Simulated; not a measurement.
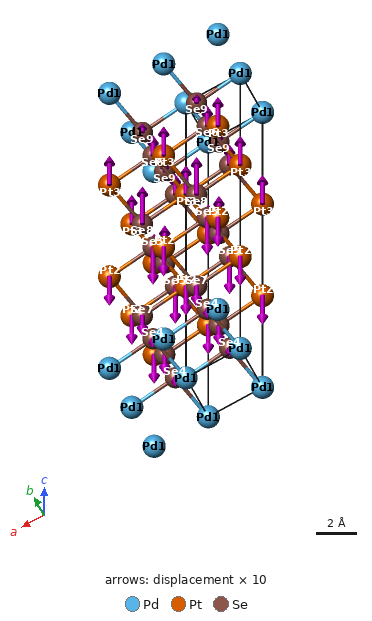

This is a relaxation of crystalline PdPt2Se6 (a generated structure, set up in P-3m1) (coarse preliminary run). The starting structure is drawn; purple arrows show the displacements (the part carried along by the change of the cell is left out), 10 times their true length.

A ball-and-stick model of the cell of the calculation, repeated 2 × 2 × 1 with one cell outlined, seen from a free direction.

These are results of DFT PBE, scalar-relativistic, plane waves, PAW, not measurements.

Input
```yaml
crystal:
  lattice:
    - [3.94356464, 0.0, 0.0]
    - [-1.97178232, 3.41522716, 0.0]
    - [0.0, 0.0, 16.08135341]
  atoms:
    - { symbol: Pd, position: [0.0, 0.0, 0.0] }
    - { symbol: Pt, position: [0.0, 0.0, 0.33333333] }
    - { symbol: Pt, position: [0.0, 0.0, 0.66666667] }
    - { symbol: Se, position: [0.33333333, 0.66666667, 0.08333333] }
    - { symbol: Se, position: [0.33333333, 0.66666667, 0.41666667] }
    - { symbol: Se, position: [0.33333333, 0.66666667, 0.75] }
    - { symbol: Se, position: [0.66666667, 0.33333333, 0.25] }
    - { symbol: Se, position: [0.66666667, 0.33333333, 0.58333333] }
    - { symbol: Se, position: [0.66666667, 0.33333333, 0.91666667] }
basis:
  ecutwfc: 420
kpoints:
  mp_grid: { grid: [6, 6, 1] }
hamiltonian:
  xc: pbe
scf:
  occupations: { method: gaussian, width: 0.1 }
  lower_state_search: "off"
output:
  forces: true
  stress: true
  eigenvalues: true
relax:
  adjacent_minimum: "off"
  f_tol: 0.04
  max_steps: 70
  cell: { stress_tol: 0.4 }
```

Run as
```bash
dft run input.yaml --threads 1 --pin off --max-ram 2560MiB --backend cpu --events-out ev --progress --plain --runs-dir out
```

What happened in the run?

After 4 accepted moves (5 points after the start) the energy has fallen by 87.6 meV per atom. The largest force component goes from 1.1 to 0.036 eV/Å. The pressure goes from −9.14 to 0.07 GPa. At 1 point the geometry stayed and the basis and grid were re-selected for the new cell (energy shift of 0.4 meV per atom at most each time). The largest moves relative to the cell, 0.22 Å, are those of Se5 and Se8. Se8 goes along +c. By element the largest moves are Se 0.22 Å, Pt 0.17 Å. Pd stays in place. The drawn cell changes as follows: a = b 3.944 → 3.786 Å (−4.0 %), c 16.081 → 16.074 Å (0.0 %); the volume changes by −7.9 %. Some distances before and after: Pd1–Se4 2.642 → 2.536 Å, Pt2–Se5 2.642 → 2.538 Å. The space group stays P-3m1 (No. 164).

Limits of the set-up: layers or molecules are held without a dispersion correction, so their spacing is unreliable.

Time and hardware: the PBE cell relaxation behind this (9 atoms in its input) needed 44 s of wall time on one thread of Arm Neoverse V2, with a peak memory of 0.53 GiB. The host was shared, and the program was a development build.
